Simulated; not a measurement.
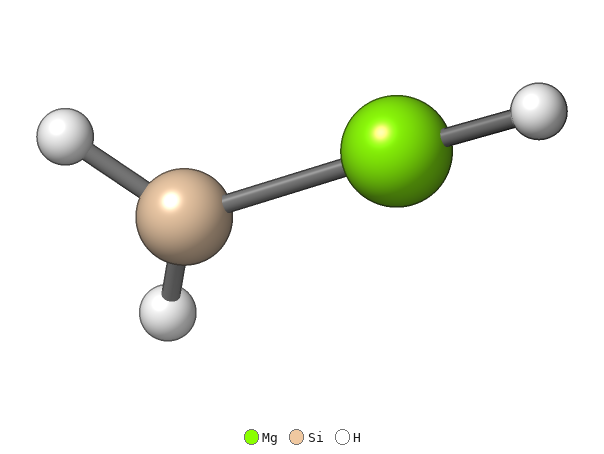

Rendered structure (ball-and-stick style).

Charge 0, doublet. Computed geometry: PBE0-D4/def2-TZVP optimisation. No frequency run is at hand to confirm it as a minimum.

Which formula does it have?

Answer. H3MgSi, 5 atoms: 3 hydrogen, 1 magnesium and 1 silicon.

Name some functional groups or characteristic bonds that it holds.

Answer. Among them: Si–H bond.

Give a SMILES string for it.

Answer. [MgH][SiH2]

Count the bonded pairs by element.

Answer. 2 Si–H, 1 Mg–Si, 1 Mg–H.

The PBE0-D4/def2-TZVP relaxation behind this (5 atoms in its input) needed 12 s of wall time on 2 threads of Intel Xeon Platinum 8223CL. The host was shared, so the time is rough. The program was a development build.
